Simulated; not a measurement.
**How ZnInGaO4 absorbs and reflects light**

Wanted: where ZnInGaO4 starts to absorb, how strongly, and its refractive index.

Main program and level: unnamed code; DFT, PBE, plane-wave PAW, default files, scalar-relativistic, independent-particle optical response without local fields.

### 1. Starting point

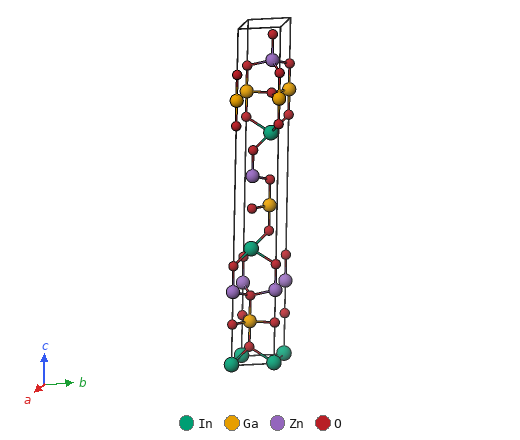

The starting structure, seen slightly off an axis (indium teal, gallium orange, zinc purple, oxygen red). This picture shows the conventional cell, with its axes. Bonds to atoms that aren't drawn are left out. Some periodic images of atoms are drawn too.

### 2. Ground state and bands

First the ground state: is it a metal or has it a gap?

This step: DFT, PBE, plane-wave PAW, default files, scalar-relativistic, ground state.

The input, input.yaml:

```yaml
crystal:
  lattice:
    - [1.6803268679, 0.9701371695, 8.713405462]
    - [-1.6803268679, 0.9701371695, 8.713405462]
    - [0.0, -1.940274339, 8.713405462]
  atoms:
    - { symbol: In, position: [0.002768, 0.002768, 0.002768] }
    - { symbol: Ga, position: [0.787034, 0.787034, 0.787034] }
    - { symbol: Zn, position: [0.218382, 0.218382, 0.218382] }
    - { symbol: O, position: [0.863599, 0.863599, 0.863599] }
    - { symbol: O, position: [0.121717, 0.121717, 0.121717] }
    - { symbol: O, position: [0.711358, 0.711358, 0.711358] }
    - { symbol: O, position: [0.295143, 0.295143, 0.295143] }
kpoints:
  mp_grid: { grid: [8, 8, 8] }
  band_path:
    path:
      - [[0.0, 0.0, 0.0], [0.5, 0.0, 0.0], [0.5, 0.17493084, -0.17493084]]
      - [[0.82506916, 0.5, 0.17493084], [0.5, 0.5, 0.5], [0.0, 0.0, 0.0], [0.33746542, 0.0, -0.33746542]]
      - [[0.66253458, 0.33746542, 0.0], [0.5, 0.5, 0.0], [0.66253458, 0.66253458, 0.17493084], [0.5, 0.5, 0.5]]
      - [[0.5, 0.0, 0.0], [0.82506916, 0.33746542, 0.33746542]]
    npoints: 5
scf:
  occupations: { method: fermi_dirac, width: 0.05 }
  n_extra_bands: 11
hamiltonian:
  xc: pbe
  pseudopotentials: { kind: paw }
output:
  forces: true
  stress: true
  populations: true
  write_bands: true
```

Launch:

```bash
$ dft run input.yaml --threads 4 --pin off --max-ram 8192MiB --backend cpu --events-out ev --progress --plain --runs-dir out
```

Numbers of over 12 decimals in the logs are rounded to 6 here.

What it wrote:

```text
basis.fft_grid_basis auto: the FFT boxes are laid along the combinations [[1, 0, -1], [0, 1, -1], [0, 0, 1]] of the cell's own vectors, 3.361, 3.361 and 8.927 Å long. The dense box has 24×24×60 points. Along the cell's own vectors, as sized, it would have 60×60×60, 6.25 times as many. Of the 6 symmetry operations that the crystal satisfies within crystal.symmetry.tolerance (time reversal apart; of a slab, those that  [...]
scf.n_extra_bands = 11 over 31 filled bands (N_el = 62.0): the run solves 42 bands
Engine: dft, x86_64-unknown-linux-gnu
Pseudopotentials: kind: paw
Pseudopotential: In, paw, valence charge 13, recommended cutoff 420 eV (normal), In.paw
Pseudopotential: Ga, paw, valence charge 13, recommended cutoff 420 eV (normal), Ga.paw
Pseudopotential: Zn, paw, valence charge 12, recommended cutoff 420 eV (normal), Zn.paw
Pseudopotential: O, paw, valence charge 6, recommended cutoff 420 eV (normal), O.paw
Functional definition: PBE
  parameter kappa = 0.804
  parameter beta = 0.066725
  exchange = pbe_x(kappa = kappa, mu = beta*pi^2/3)
  correlation = pbe_c(beta = beta)
Crystal: 7 atoms, lattice volume = 85.225 Å³
Basis set: ecut = 420 eV, 1667 PW (Γ), FFT grids on a1−a3, a2−a3, a3, exchange–correlation on 48×48×120 points (8 copies of the dense FFT grid, shifted against one another)
Bands: 42, of which v1, the nominal top of the filled ones, is band 31 counted from 1 (30 counted from 0)
Symmetry: 6 space group operations
Space group: R3m (ITA 160), of the structure as read, at distance tolerance 4.4e-5 Å
k-points: 65 of 512 (time reversal used)
Non-local potential: In, projectors of the file, l = 0: 2, l = 1: 2, l = 2: 2, l = 3: 2
Non-local potential: Ga, projectors of the file, l = 0: 2, l = 1: 2, l = 2: 3, l = 3: 1
Non-local potential: Zn, projectors of the file, l = 0: 2, l = 1: 2, l = 2: 3, l = 3: 1
Non-local potential: O, projectors of the file, l = 0: 2, l = 1: 2, l = 2: 1
PAW form: soft (Blöchl's): semilocal exchange-correlation on the pseudo side does not see the compensation charge
PAW one-centre angular grid: In, 590 points (default); XC on 64 Gauss nodes
PAW one-centre angular grid: Ga, 590 points (default); XC on 64 Gauss nodes
PAW one-centre angular grid: Zn, 590 points (default); XC on 64 Gauss nodes
PAW one-centre angular grid: O, 110 points (default); XC on 64 Gauss nodes
Initial density: superposition of atomic densities (neutral atoms: chi_scale 0, normalization atom), corrected by the library's trained network
Initial wavefunctions: pseudopotential atomic-orbital guess
Functional: x = pbe(κ = 0.804, μ = 0.219515), c = pbe(β = 0.066725)
SCF iter   1: F=—  HF=-14971.080753 eV  |F-HF|=—  |Δ(HF+E_count)|=         —  Δρ=1.98e-3  dr2=7.63e-3  ethr=1.77e-3  ⟨swp⟩=5.8  Hψ=10662  notcnv=0  defer=20
preconditioner: auto → Resta (q_TF=auto, 2.587 Å⁻¹)  ε∞=4.5  [insulator: Δε(μ)=1.125 eV  Ē_g=16.953 eV  σ=0.050 eV  W_gap=1.00  n_scr=30 (ndim 8)  ℏωp=31.7 eV  f_vac=0.048  D(μ)=0.00/eV (n_scr^D=0)  ε∞_Penn≈4.5]
SCF iter   2: F=—  HF=-14971.080708 eV  |F-HF|=—  |Δ(HF+E_count)|=   4.55e-5  Δρ=9.85e-4  dr2=1.84e-3  ethr=1.23e-5  ⟨swp⟩=2.4  Hψ=4670  notcnv=0  defer=97
SCF iter   3: F=—  HF=-14971.080518 eV  |F-HF|=—  |Δ(HF+E_count)|=   1.89e-4  Δρ=5.20e-4  dr2=4.45e-4  ethr=2.97e-6  ⟨swp⟩=2.0  Hψ=3485  notcnv=0  defer=97
SCF iter   4: F=—  HF=-14971.080433 eV  |F-HF|=—  |Δ(HF+E_count)|=   8.53e-5  Δρ=1.50e-4  dr2=1.62e-5  ethr=7.18e-7  ⟨swp⟩=2.0  Hψ=3369  notcnv=0  defer=97
SCF iter   5: F=—  HF=-14971.080391 eV  |F-HF|=—  |Δ(HF+E_count)|=   4.22e-5  Δρ=7.18e-5  dr2=4.09e-6  ethr=2.62e-8  ⟨swp⟩=2.0  Hψ=3502  notcnv=0  defer=97
SCF iter   6: F=—  HF=-14971.080390 eV  |F-HF|=—  |Δ(HF+E_count)|=   5.13e-7  Δρ=3.46e-5  dr2=8.56e-7  ethr=6.59e-9  ⟨swp⟩=2.0  Hψ=3497  notcnv=0  defer=97
SCF iter   7: F=—  HF=-14971.080390 eV  |F-HF|=—  |Δ(HF+E_count)|=   7.42e-8  Δρ=1.17e-5  dr2=1.25e-7  ethr=1.38e-9  ⟨swp⟩=2.0  Hψ=3462  notcnv=0  defer=97
SCF iter   8: F=-14971.080391 eV  HF=-14971.080391 eV  |F-HF|=6.99e-9  |Δ(HF+E_count)|=   1.08e-7  Δρ=7.38e-6  dr2=4.35e-8  ethr=1.61e-10  ⟨swp⟩=8.5  Hψ=12646  notcnv=0
SCF 1 converged in 8 iterations: F = -14971.080391 eV  dr2 = 4.35e-8
  greatest PAW one-centre occupation: 0.998 electrons in one spin orbital (limit 2), on the Ga atom at site 1 (counted from 0), in its partial waves of l = 2
NSCF: frozen V_eff on 49 k-points
SCF converged after 8 iterations
Free energy (F): -14971.080391 eV
Harris-Foulkes:  -14971.080391 eV  (|F-HF|=6.99e-9)
Internal energy: -14971.080390 eV  (E = F + TS)
E sigma→0 (E₀):  -14971.080390 eV
Entropy (-TS):   -0.000001 eV (-0.000 meV/atom)
Fermi energy:    8.431792 eV
--- Per-component energies (eV) ---
  E_band       = -10.432755
  E_kinetic    = 1190.447051
  E_local      = -5939.047424  (includes V_loc(G=0)·N_el)
  E_nonlocal   = 1616.368112
  E_hartree    = 2494.608528
  E_xc         = -711.287647
  E_vxc        = -579.775970  (∫ρ·V_xc dr)
  E_paw        = -8624.290400  (= ΣΔE_a)
  E_vpaw       = -1287.650401  (= ΣTr[D̂ρ^β])
  E_aug_tail   = 0.009160  (compensation charges beyond the density's cutoff)
  E_ewald      = -4997.887771
  E_smearing   = -0.000001  (= −TS)
  E_closure    = -0.000000  (closes the sum)
  Σ components = -14971.080391   (vs F -14971.080391, Δ=0.00e0)
--- Forces (eV/Å), atoms counted from 1 ---
  atom   1  In    -0.00000000    -0.00000000     0.04669132
  atom   2  Ga    -0.00000000    -0.00000000     0.02556186
  atom   3  Zn     0.00000000     0.00000000     0.03586924
  atom   4  O      0.00000000     0.00000000    -0.00564685
  atom   5  O     -0.00000000    -0.00000000    -0.07291382
  atom   6  O     -0.00000000    -0.00000000    -0.04208438
  atom   7  O      0.00000000     0.00000000     0.01256130
  max |Σ_I F_I| component: 3.87e-5 eV/Å
--- Stress (GPa, compression-positive) ---
       -0.561848       0.000000       0.000000
        0.000000      -0.561848      -0.000000
        0.000000      -0.000000      -0.668914
  P = ⅓ Tr σ = -0.5975 GPa (-5.975 kbar)
--- Band table (eV; the first three rows and the last of 65) ---
  k-point 0: bands = [... 27 lower, 7.0625, 7.3052, 7.8233, 7.8233, 8.8891, 12.0204, 12.6929, 13.5839, ... 7 higher]
  k-point 1: bands = [... 27 lower, 7.0831, 7.1704, 7.5385, 7.7028, 9.8902, 12.2588, 13.0103, 14.1301, ... 7 higher]
  k-point 2: bands = [... 27 lower, 7.0231, 7.0606, 7.3793, 7.4432, 11.4608, 12.7612, 13.6049, 15.1873, ... 7 higher]
  k-point 64: bands = [... 27 lower, 7.0369, 7.0369, 7.8212, 7.8212, 10.2727, 10.6376, 12.9577, 13.8567, ... 7 higher]
--- Löwdin populations: 7 sites ---
  site symbol       q [e]
     0     In     11.8640
     1     Ga     12.0465
     2     Zn     10.5300
     3      O      7.0435
     4      O      6.6788
     5      O      6.7073
     6      O      6.8457
  spilling = 0.004586 (of n_electrons = 62.000000)
```

It took 17 s on 4 threads of Intel Xeon at 2.50GHz (Skylake/Cascade Lake), shared host; peak memory 0.59 GiB.

This step gave:

| Property | Result |
| --- | --- |
| free energy | -14971.0804 eV |
| Fermi energy | 8.432 eV |
| gap by band count | 1.066 eV |
| electrons | 62 |
| symmetry operations | 6 |
| pressure | -0.5975 GPa |
| volume | 85.22 Å³ |
| gap on the path | 1.066 eV |
| least direct gap on the path | 1.066 eV |

There is a gap, 1.07 eV on the path, so no carriers' term is needed. The cell is left with a pressure of -0.6 GPa and forces up to 0.07 eV/Å, as it stands unrelaxed at this level.

The electronic bands at the labelled points (eV, zero at the Fermi level; v1 is the highest filled band, c1 the lowest empty one):

| point | v4 | v3 | v2 | v1 | c1 | c2 | c3 | c4 |
| --- | --- | --- | --- | --- | --- | --- | --- | --- |
| Γ | -1.37 | -1.13 | -0.61 | -0.61 | 0.46 | 3.59 | 4.26 | 5.15 |
| L | -1.70 | -1.67 | -1.12 | -0.87 | 4.50 | 5.14 | 5.87 | 6.54 |
| B1 | -2.10 | -1.89 | -1.29 | -0.95 | 5.54 | 6.65 | 7.35 | 7.51 |
| jump to B | -2.10 | -1.89 | -1.29 | -0.95 | 5.54 | 6.65 | 7.35 | 7.51 |
| Z | -1.40 | -1.40 | -0.61 | -0.61 | 1.84 | 2.21 | 4.53 | 5.42 |
| Γ | -1.37 | -1.13 | -0.61 | -0.61 | 0.46 | 3.59 | 4.26 | 5.15 |
| X | -2.10 | -1.88 | -1.29 | -0.95 | 5.54 | 6.66 | 7.38 | 7.52 |
| jump to Q | -2.10 | -1.88 | -1.29 | -0.95 | 5.54 | 6.66 | 7.38 | 7.52 |
| F | -1.85 | -1.68 | -1.39 | -1.06 | 4.60 | 5.00 | 5.88 | 6.63 |
| P1 | -1.81 | -1.80 | -1.16 | -1.07 | 4.57 | 5.03 | 5.87 | 6.61 |
| Z | -1.40 | -1.40 | -0.61 | -0.61 | 1.84 | 2.21 | 4.53 | 5.42 |
| jump to L | -1.70 | -1.67 | -1.12 | -0.87 | 4.50 | 5.14 | 5.87 | 6.54 |
| P | -1.81 | -1.80 | -1.16 | -1.07 | 4.57 | 5.03 | 5.87 | 6.61 |

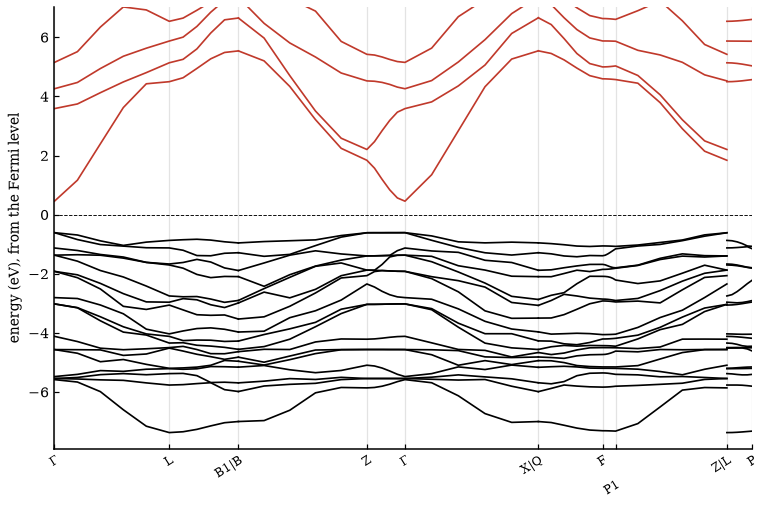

Electronic bands along the path; lines of filled and empty bands in two colours.

(Part 1 of 2 ends here.)

[Logs are printed without paths, hosts, clocks, repeated set-up lines and the standing remarks that a program may print on its own settings, such as how far it seeks lower states.]

[Hosts, paths, dates, database ids (printed as entryN), source tags and the programs' standing remarks are cut or masked in the printed files.]
